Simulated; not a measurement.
# Simulated STM of Ag(100)-p(2x2)-Sn, hollow site, part 2 of 3

Aim: Tersoff-Hamann images and vacuum spectra of Ag(100)-p(2x2)-Sn, hollow site.

Plane-wave DFT, PBE, built-in PAW (the session's first sound run).

So far, work function, upper face (eV): step 2 (relaxation) 4.29.

### 3. Images and spectra

This step: plane-wave DFT, PBE, built-in PAW; Tersoff-Hamann images.

In the Tersoff-Hamann model the current follows the density of the states between the Fermi level and the bias, at the tip's place. That density is a faint tail, so the mesh is dense, empty bands are added and converged tightly, and narrow windows give the spectrum.

input.yaml reads:

```yaml
crystal:
  lattice:
    - [5.7841334701, 0.0, 0.0]
    - [0.0, 5.7841334701, 0.0]
    - [0.0, 0.0, 25.1859019967]
  atoms:
    - { symbol: Ag, position: [0.25, 0.25, 0.3374903945] }
    - { symbol: Ag, position: [0.25, 0.75, 0.3374903945] }
    - { symbol: Ag, position: [0.75, 0.25, 0.3374903945] }
    - { symbol: Ag, position: [0.75, 0.75, 0.3374903945] }
    - { symbol: Ag, position: [0.0, 0.0, 0.4186866129] }
    - { symbol: Ag, position: [0.0, 0.5, 0.4186866129] }
    - { symbol: Ag, position: [0.5, 0.0, 0.4186866129] }
    - { symbol: Ag, position: [0.5, 0.5, 0.4186866129] }
    - { symbol: Ag, position: [0.25, 0.25, 0.5027080136] }
    - { symbol: Ag, position: [0.25, 0.75, 0.5024215578] }
    - { symbol: Ag, position: [0.75, 0.25, 0.5024215578] }
    - { symbol: Ag, position: [0.75, 0.75, 0.5023815771] }
    - { symbol: Ag, position: [-0.0056903286, -0.0056903286, 0.5862682263] }
    - { symbol: Ag, position: [-0.0056903286, 0.5056903286, 0.5862682263] }
    - { symbol: Ag, position: [0.5056903286, -0.0056903286, 0.5862682263] }
    - { symbol: Ag, position: [0.5056903286, 0.5056903286, 0.5862682263] }
    - { symbol: Sn, position: [0.25, 0.25, 0.6598126823] }
kpoints:
  mp_grid: { grid: [10, 10, 1] }
hamiltonian:
  xc: pbe
scf:
  occupations: { method: fermi_dirac, width: 0.05 }
  convergence: { dr2_threshold: 1.0e-09 }
  n_extra_bands: 33
efield:
  axis: 3
  dipole_correction: true
  ramp_position: 0.97
  ramp_width: 0.06
output:
  band_densities:
    - { e_range: [-0.3, 0] }
    - { e_range: [-1.0, 0] }
    - { e_range: [-2.0, 0] }
    - { e_range: [0, 0.3] }
    - { e_range: [0, 1.0] }
    - { e_range: [0, 2.0] }
    - { e_range: [-2.0, -1.8] }
    - { e_range: [-1.8, -1.6] }
    - { e_range: [-1.6, -1.4] }
    - { e_range: [-1.4, -1.2] }
    - { e_range: [-1.2, -1.0] }
    - { e_range: [-1.0, -0.8] }
    - { e_range: [-0.8, -0.6] }
    - { e_range: [-0.6, -0.4] }
    - { e_range: [-0.4, -0.2] }
    - { e_range: [-0.2, 0.0] }
    - { e_range: [0.0, 0.2] }
    - { e_range: [0.2, 0.4] }
    - { e_range: [0.4, 0.6] }
    - { e_range: [0.6, 0.8] }
    - { e_range: [0.8, 1.0] }
    - { e_range: [1.0, 1.2] }
    - { e_range: [1.2, 1.4] }
    - { e_range: [1.4, 1.6] }
    - { e_range: [1.6, 1.8] }
    - { e_range: [1.8, 2.0] }
  band_residual_tolerance: 0.0001
  dos: { projected: true, e_range: [-5, 4] }
  write_potential: true
  write_density: true
  volumetric_format: npy
```

Started as:

```console
$ dft run input.yaml --threads 4 --pin off --max-ram 12288MiB --backend cpu --events-out ev --progress --plain --runs-dir out
```

Numbers of over 12 decimals in the logs are rounded to 6 here.

What it wrote:

```text
[...]
Crystal: 17 atoms, lattice volume = 842.625 Å³
Basis set: ecut = 420 eV, 16529 PW (Γ)
Bands: 192, of which v1, the nominal top of the filled ones, is band 159 counted from 1 (158 counted from 0)
Symmetry: 8 space group operations
[...]
k-points: 21 of 100
[...]
SCF iter   1: F=—  HF=-127469.528776 eV  |F-HF|=—  |Δ(HF+E_count)|=         —  Δρ=1.41e-3  dr2=1.32e-1  ethr=1.77e-3  p=0.002 e·Å  D=4.17e-4 V/Å  ΔV_dip=-0.01 eV  dr2_dipole=1.12e-5  V_vac-E_F(+/−)=4.10/4.11 eV  ⟨swp⟩=6.7  Hψ=16196  notcnv=0  defer=262
[...]
SCF iter  11: F=-127469.535536 eV  HF=-127469.535536 eV  |F-HF|=2.91e-10  |Δ(HF+E_count)|=   5.02e-9  Δρ=2.11e-7  dr2=5.80e-10  ethr=1.00e-12  p=-0.015 e·Å  D=-3.23e-3 V/Å  ΔV_dip=0.08 eV  dr2_dipole=9.38e-12  V_vac-E_F(+/−)=4.26/4.18 eV  ⟨swp⟩=20.2  Hψ=19877  notcnv=0
SCF 1 converged in 11 iterations: F = -127469.535536 eV  dr2 = 5.80e-10
[...]
SCF converged after 11 iterations
Free energy (F): -127469.535536 eV
[...]
Internal energy: -127469.477240 eV  (E = F + TS)
E sigma→0 (E₀):  -127469.506388 eV
Entropy (-TS):   -0.058296 eV (-3.429 meV/atom)
Fermi energy:    3.266017 eV
Dipole field:    D = -0.003233 V/Å  (p = -0.015053 e·Å, saw-weighted, corrected)
Work function:   Φ+ = 4.2625 eV   Φ− = 4.1811 eV
[...]
--- Band table (eV; the first three rows and the last of 21) ---
  k-point 0: bands = [... 155 lower, 2.7891, 2.8310, 2.8353, 3.2337, 3.3075, 3.3292, 3.3292, 3.4404, ... 29 higher]
  k-point 1: bands = [... 155 lower, 2.8496, 2.8710, 2.9665, 3.1522, 3.3661, 3.3718, 3.5290, 3.9118, ... 29 higher]
  k-point 2: bands = [... 155 lower, 2.7615, 2.9963, 3.0034, 3.1919, 3.4577, 3.5363, 3.8024, 4.2366, ... 29 higher]
  k-point 20: bands = [... 155 lower, 1.2073, 1.4399, 1.6657, 2.7668, 2.7668, 3.2727, 3.2748, 4.6284, ... 29 higher]
--- Band densities, each state counted as filled ---
  window                                       electrons  max residual (eV)  cut levels
  e_range: [-0.3, 0]                            1.260000             1.2e-6           0
  e_range: [-1, 0]                              4.840000             1.2e-6           0
  e_range: [-2, 0]                              9.280000             1.3e-6           0
  e_range: [0, 0.3]                             2.420000             3.2e-5           0
  e_range: [0, 1]                               6.380000             4.4e-5           0
  e_range: [0, 2]                              11.760000             4.4e-5           0
  e_range: [-2, -1.8]                           0.420000             1.1e-6           0
  e_range: [-1.8, -1.6]                         1.420000             1.3e-6           0
  e_range: [-1.6, -1.4]                         0.560000             1.2e-6           0
  e_range: [-1.4, -1.2]                         0.960000             1.2e-6           0
  e_range: [-1.2, -1]                           1.080000             1.1e-6           0
  e_range: [-1, -0.8]                           0.640000             1.1e-6           0
  e_range: [-0.8, -0.6]                         0.980000             1.0e-6           0
  e_range: [-0.6, -0.4]                         1.320000             1.1e-6           0
  e_range: [-0.4, -0.2]                         1.120000             1.1e-6           0
  e_range: [-0.2, 0]                            0.780000             1.2e-6           0
  e_range: [0, 0.2]                             1.620000             2.3e-5           0
  e_range: [0.2, 0.4]                           1.360000             3.2e-5           0
  e_range: [0.4, 0.6]                           1.240000             4.4e-5           0
  e_range: [0.6, 0.8]                           0.880000             3.5e-5           0
  e_range: [0.8, 1]                             1.280000             3.4e-5           0
  e_range: [1, 1.2]                             0.800000             1.4e-5           0
  e_range: [1.2, 1.4]                           1.580000             2.6e-5           0
  e_range: [1.4, 1.6]                           0.960000             2.0e-5           0
  e_range: [1.6, 1.8]                           1.200000             1.4e-5           0
  e_range: [1.8, 2]                             0.840000             1.1e-5           0
```

Wall time 99 s (4 threads of Intel Xeon Platinum 8488C (Sapphire Rapids), shared host); peak memory 5.2 GiB; 6.3 min of CPU time.

The column dr2 measures how far the density is from self-consistency, as an energy; F and HF (Harris–Foulkes) agree once it is small.

This step gave:

- energy at zero smearing: -127469.5064 eV
- work function, upper face: 4.263 eV
- work function, lower face: 4.181 eV
- dipole along the normal: -0.01505 e·Å
- decay constant at -0.3 V: 1.127 Å⁻¹
- decay constant at -1 V: 1.167 Å⁻¹
- decay constant at -2 V: 1.201 Å⁻¹
- decay constant at +0.3 V: 1.103 Å⁻¹
- decay constant at +1 V: 1.077 Å⁻¹
- decay constant at +2 V: 0.9786 Å⁻¹
- step between the vacuum levels: 0.08141 eV

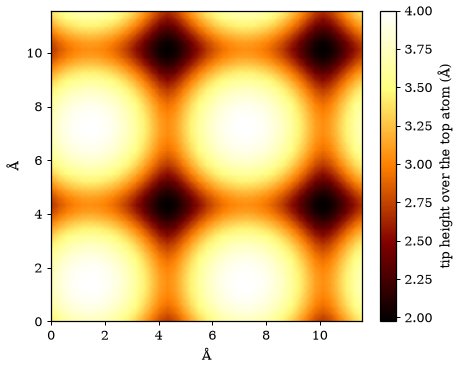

Tip height over the top atom over a1 and a2. Constant current at the density 3.683e-05 e/Å^3, sample bias +0.3 V. The cell is repeated, with its origin at the lower left corner.

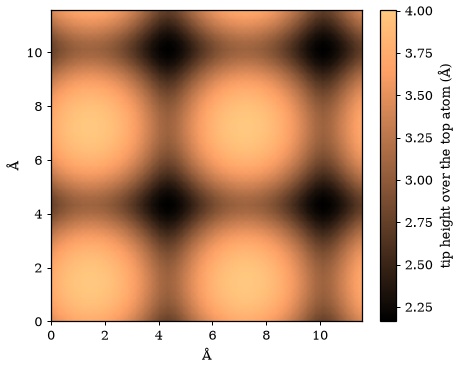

Tip height over the top atom over a1 and a2. Constant current at the density 9.289e-05 e/Å^3, sample bias +1 V. The cell is repeated, with its origin at the lower left corner.

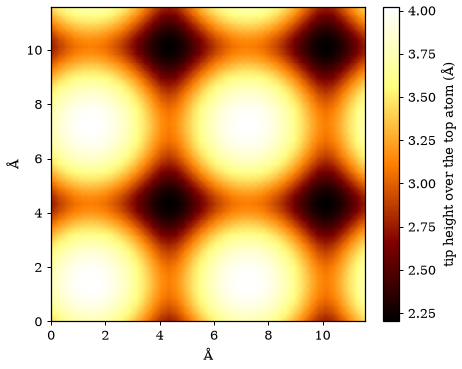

Tip height over the top atom over a1 and a2. Constant current at the density 2.245e-04 e/Å^3, sample bias +2 V. The cell is repeated, with its origin at the lower left corner.

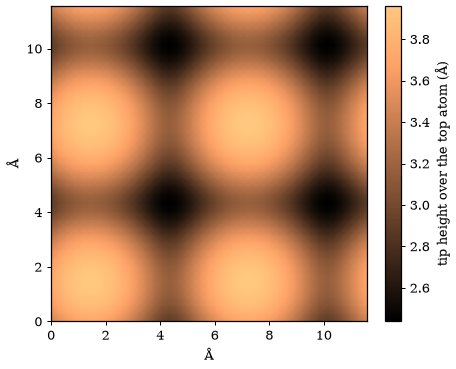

Tip height over the top atom over a1 and a2. Constant current at the density 6.585e-05 e/Å^3, sample bias -2 V. The cell is repeated, with its origin at the lower left corner.

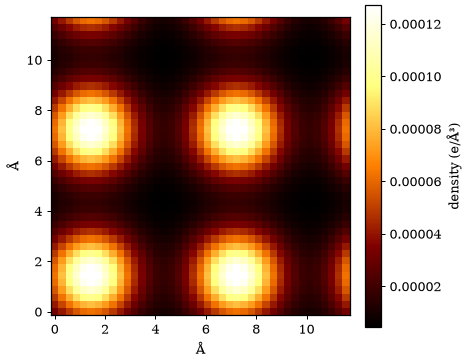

Density over a1 and a2. Constant height 3.5 Å over the top atom, sample bias +0.3 V. The cell is repeated, with its origin at the lower left corner.

Local density of states 4 A over the top atom against energy, zero at the Fermi level; values in e/(Å³ eV):

| energy (eV) | mean over the cell | over Sn (atom 17) | over Ag (atom 13) |
| --- | --- | --- | --- |
| -1.90 | 1.5e-6 | 5.9e-6 | 1.2e-6 |
| -1.70 | 9.1e-6 | 3.3e-5 | 7.7e-6 |
| -1.50 | 2.2e-6 | 8.5e-6 | 1.9e-6 |
| -1.30 | 4.5e-6 | 1.4e-5 | 4.0e-6 |
| -1.10 | 1.2e-5 | 3.9e-5 | 1.0e-5 |
| -0.90 | 7.0e-6 | 2.1e-5 | 6.2e-6 |
| -0.70 | 1.4e-5 | 4.2e-5 | 1.3e-5 |
| -0.50 | 1.3e-5 | 4.1e-5 | 1.2e-5 |
| -0.30 | 1.7e-5 | 4.0e-5 | 1.6e-5 |
| -0.10 | 1.9e-5 | 6.0e-5 | 1.7e-5 |
| 0.10 | 3.6e-5 | 1.1e-4 | 3.3e-5 |
| 0.30 | 3.8e-5 | 1.2e-4 | 3.4e-5 |
| 0.50 | 2.5e-5 | 7.4e-5 | 2.4e-5 |
| 0.70 | 3.2e-6 | 8.6e-6 | 3.6e-6 |
| 0.90 | 5.5e-5 | 1.6e-4 | 5.1e-5 |
| 1.10 | 2.8e-5 | 6.8e-5 | 2.7e-5 |
| 1.30 | 8.0e-5 | 2.5e-4 | 7.3e-5 |
| 1.50 | 6.1e-5 | 1.4e-4 | 5.7e-5 |
| 1.70 | 4.1e-5 | 9.9e-5 | 3.9e-5 |
| 1.90 | 5.3e-5 | 1.6e-4 | 4.7e-5 |

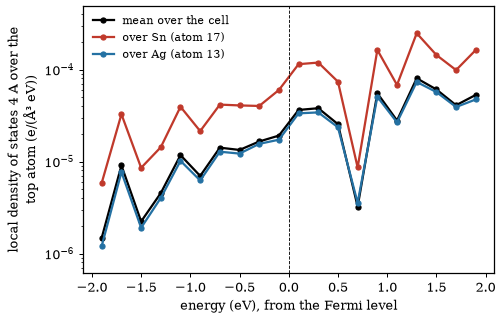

Local density of states 4 A over the top atom against energy.

States from -0.3 to 0 eV. The planar mean of the window's density by height over the top atom:

| height over the top atom (Å) | planar mean of the window's density (e/Å³) |
| --- | --- |
| 1.50 | 0.00108 |
| 1.75 | 6.7e-4 |
| 2.00 | 4.0e-4 |
| 2.25 | 2.4e-4 |
| 2.50 | 1.4e-4 |
| 2.75 | 8.1e-5 |
| 3.00 | 4.7e-5 |
| 3.25 | 2.7e-5 |
| 3.50 | 1.5e-5 |
| 3.75 | 8.8e-6 |
| 4.00 | 5.0e-6 |
| 4.25 | 2.8e-6 |
| 4.50 | 1.6e-6 |
| 4.75 | 9.1e-7 |
| 5.00 | 5.2e-7 |
| 5.25 | 2.9e-7 |
| 5.50 | 1.7e-7 |
| 5.75 | 9.4e-8 |
| 6.00 | 5.4e-8 |
| 6.25 | 3.1e-8 |
| 6.50 | 1.8e-8 |
| 6.75 | 1.0e-8 |
| 7.00 | 5.9e-9 |

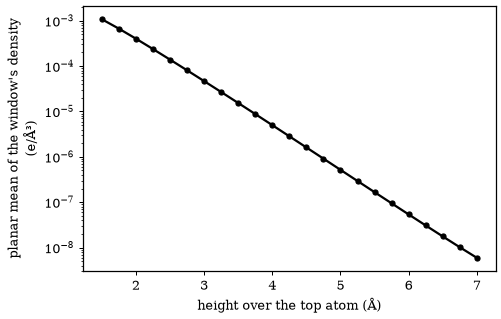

Planar mean of the window's density against height over the top atom.

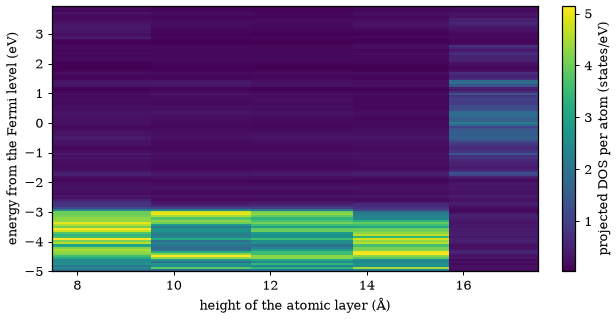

Projected DOS per atom over height of the atomic layer and energy from the Fermi level. Layers: Ag4 Ag4 Ag4 Ag4 Sn from below.

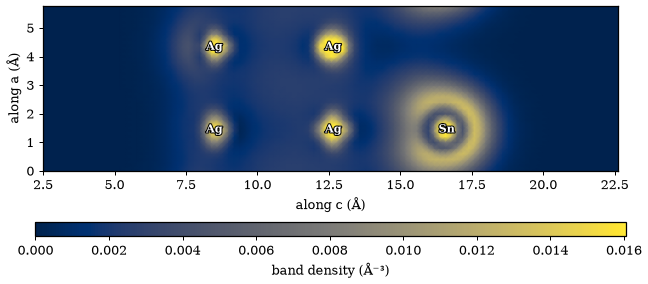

Band density in the ca plane at fractional y = 0.250, with atoms of Ag and Sn within 0.2 Å of it. The far vacuum is left out of the map.

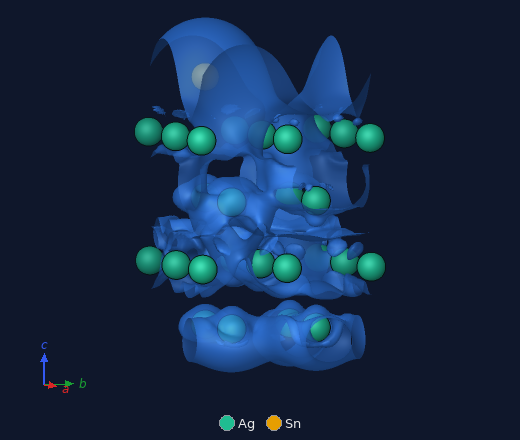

Surface of band density = 0.0026 Å⁻³, which holds about 70 % of the integral of its size.

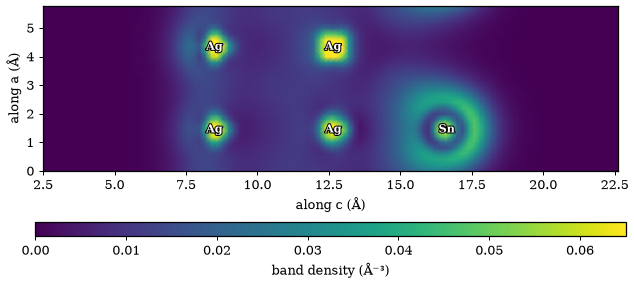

Band density in the ca plane at fractional y = 0.250, with atoms of Ag and Sn within 0.2 Å of it. The far vacuum is left out of the map.

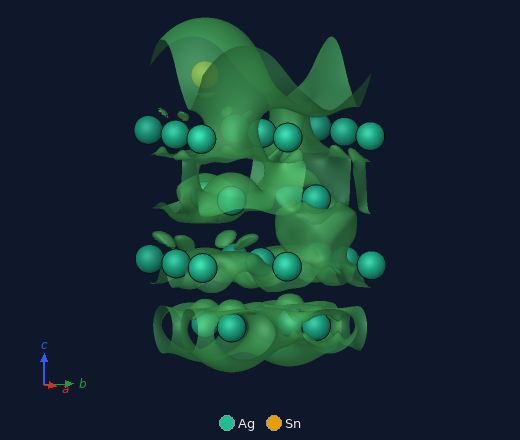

Surface of band density = 0.01 Å⁻³, which holds about 70 % of the integral of its size.

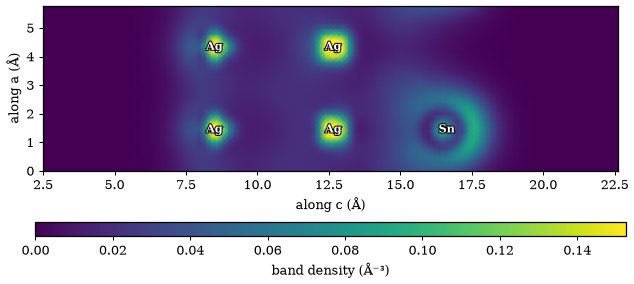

Band density in the ca plane at fractional y = 0.250, with atoms of Ag and Sn within 0.2 Å of it. The far vacuum is left out of the map.

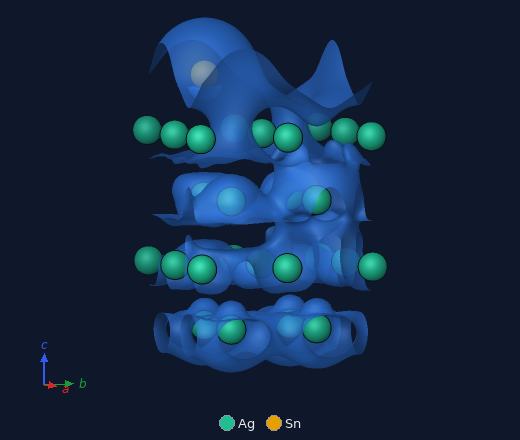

Surface of band density = 0.02 Å⁻³, which holds about 70 % of the integral of its size.

By hand: a state at energy E under a flat barrier decays with κ = 0.512 √(barrier in eV) Å⁻¹. For the window at +0.3 V the mean barrier is 4.26 − (+0.15) = 4.11 eV, so κ = 1.04 Å⁻¹ for states at the zone centre; the fit gives 1.10 Å⁻¹. It is larger, as for states with momentum along the surface, which decay faster.

Over the biases and setpoints the corrugation runs from 1.5 to 2.0 Å.

### 4. Another functional: hamiltonian.xc = "r2scan"

This step: plane-wave DFT, r2SCAN, built-in PAW; Tersoff-Hamann images, but for the change named below.

The geometry is kept and the functional is r2SCAN; other changes against the main runs: but for the change named below files and cutoff 420 → 500.

input.yaml, the sections that differ from step 3:

```yaml
hamiltonian:
  xc: r2scan
output:
  band_densities: [{ e_range: [-1.0, 0] }, { e_range: [0, 1.0] }]
  write_potential: true
  write_density: true
  volumetric_format: npy
# crystal, kpoints, scf, efield: as in step 3
```

What it wrote:

```text
[...]
Crystal: 17 atoms, lattice volume = 842.625 Å³
Basis set: ecut = 500 eV, 21431 PW (Γ), exchange–correlation on 180×180×768 points (64 copies of the dense FFT grid, shifted against one another)
Bands: 192, of which v1, the nominal top of the filled ones, is band 159 counted from 1 (158 counted from 0)
Symmetry: 8 space group operations
[...]
k-points: 21 of 100
[...]
SCF iter   1: F=—  HF=-127697.466873 eV  |F-HF|=—  |Δ(HF+E_count)|=         —  Δρ=6.36e-3  dr2=5.94e-1  dr2_τ=1.41e-2  ethr=1.77e-3  p=0.002 e·Å  D=4.16e-4 V/Å  ΔV_dip=-0.01 eV  dr2_dipole=1.01e-1  V_vac-E_F(+/−)=4.20/4.21 eV  ⟨swp⟩=6.8  Hψ=16304  notcnv=0  defer=255
[...]
SCF iter  16: F=-127697.419320 eV  HF=-127697.419320 eV  |F-HF|=4.51e-10  |Δ(HF+E_count)|=   2.01e-9  Δρ=8.79e-8  dr2=3.28e-10  dr2_τ=3.33e-12  ethr=1.00e-12  p=-0.058 e·Å  D=-1.25e-2 V/Å  ΔV_dip=0.32 eV  dr2_dipole=6.19e-11  V_vac-E_F(+/−)=4.43/4.11 eV  ⟨swp⟩=5.4  Hψ=10617  notcnv=0
SCF 1 converged in 16 iterations: F = -127697.419320 eV  dr2 = 3.28e-10
[...]
SCF converged after 16 iterations
an eigenvalue changed by more than its tolerance at an iteration that met the thresholds in force, so the SCF went on 2 times, its first undamped step at iteration 14: the last check found none over its tolerance
Free energy (F): -127697.419320 eV
[...]
Internal energy: -127697.363059 eV  (E = F + TS)
E sigma→0 (E₀):  -127697.391190 eV
Entropy (-TS):   -0.056262 eV (-3.310 meV/atom)
Fermi energy:    3.219932 eV
Dipole field:    D = -0.012525 V/Å  (p = -0.058325 e·Å, saw-weighted, corrected)
Work function:   Φ+ = 4.4299 eV   Φ− = 4.1144 eV
[...]
--- Band table (eV; the first three rows and the last of 21) ---
  k-point 0: bands = [... 155 lower, 2.7268, 2.7641, 2.7801, 3.2256, 3.2663, 3.2663, 3.3543, 3.4348, ... 29 higher]
  k-point 1: bands = [... 155 lower, 2.7839, 2.7906, 2.9379, 3.1457, 3.3020, 3.3691, 3.5298, 3.9101, ... 29 higher]
  k-point 2: bands = [... 155 lower, 2.7089, 2.9260, 2.9368, 3.1631, 3.3991, 3.5492, 3.8107, 4.2587, ... 29 higher]
  k-point 20: bands = [... 155 lower, 1.0282, 1.2766, 1.5208, 2.6722, 2.6722, 3.2090, 3.2358, 4.6391, ... 29 higher]
--- Band densities, each state counted as filled ---
  window                                       electrons  max residual (eV)  cut levels
  e_range: [-1, 0]                              4.920000             1.2e-6           0
  e_range: [0, 1]                               5.980000             6.8e-5           0
```

Elapsed: 3.7 min, on 4 threads; peak memory 7.5 GiB.

This step gave:

```
energy at zero smearing        : -127697.3912 eV
work function, upper face      : 4.430 eV
work function, lower face      : 4.114 eV
dipole along the normal        : -0.05833 e·Å
decay constant at -1 V         : 1.222 Å⁻¹
decay constant at +1 V         : 1.140 Å⁻¹
step between the vacuum levels : 0.3155 eV
```

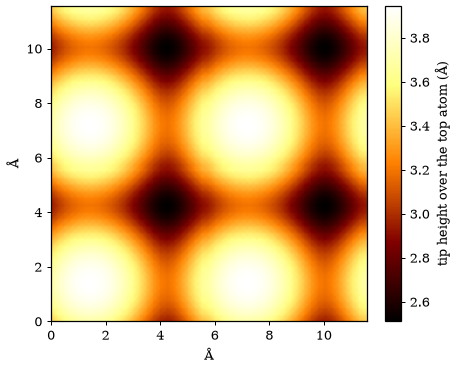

Tip height over the top atom over a1 and a2. Constant current at the density 3.596e-05 e/Å^3, sample bias -1 V. The cell is repeated, with its origin at the lower left corner.

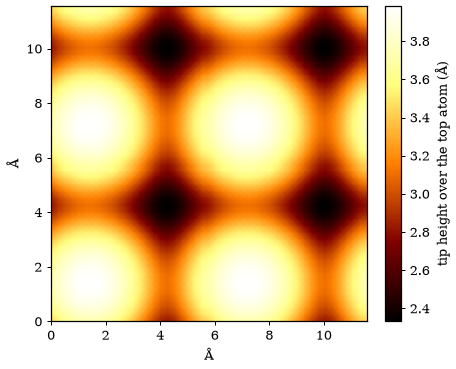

Tip height over the top atom over a1 and a2. Constant current at the density 5.978e-05 e/Å^3, sample bias +1 V. The cell is repeated, with its origin at the lower left corner.

The work function comes to 4.43 eV, +0.17 eV from the first level.

(Part 2 of 3 ends here.)

[Logs are printed without paths, hosts, clocks, repeated set-up lines and the standing remarks that a program may print on its own settings, such as how far it seeks lower states.]

[Hosts, paths, dates, database ids (printed as entryN), source tags and the programs' standing remarks are cut or masked in the printed files.]
